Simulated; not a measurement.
System: CmSi, space group Pm-3m, 2 atoms in the cell, CsCl type.

```xyz
2
Lattice="3.7510 0.0000 0.0000 0.0000 3.7510 0.0000 0.0000 0.0000 3.7510" Properties=species:S:1:pos:R:3 pbc="T T T"
Cm    0.0000    0.0000    0.0000
Si    1.8755    1.8755    1.8755
```

DFT PBE+U, scalar-relativistic, plane waves, PAW, Ueff = 4 eV on Cm f, spin-polarised, 6×6×6 k mesh, 420 eV cutoff.

How will the Cm f shell be filled?

Counting eigenvalues over 0.6 as filled, Cm has 7 filled f states (f⁷), 7 up and 0 down; the eigenvalues sum to 7.1.

The run may have settled in a state above the lowest, so this need not be the ground state. The structure was built from a prototype or by substitution, so it need not be a known phase. The k mesh is coarse for this system. The cell is at −7 GPa in this functional. Spin-orbit coupling is left out, which matters for Cm.

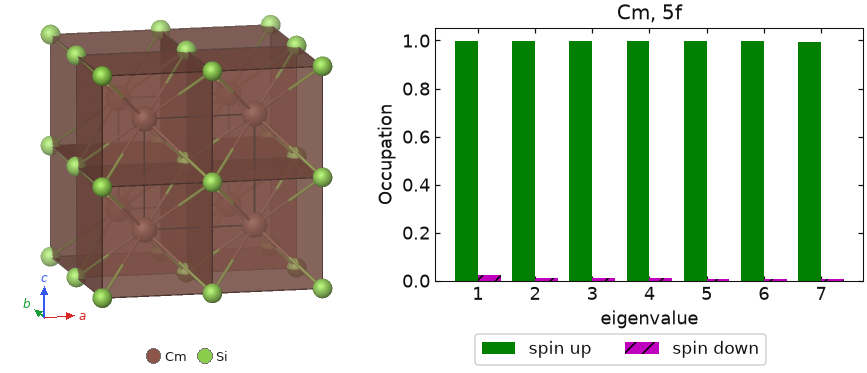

Eigenvalues of the local occupation matrix of the f shell (Löwdin-orthogonalised atomic projectors). The structure is drawn too.

Timing: the PBE+U single point behind this (2 atoms in its input) took 1 s of wall time on 4 threads of AMD EPYC 9R14 (Zen 4), with a peak memory of 0.44 GiB. The host was shared with other jobs. The program was a development build.
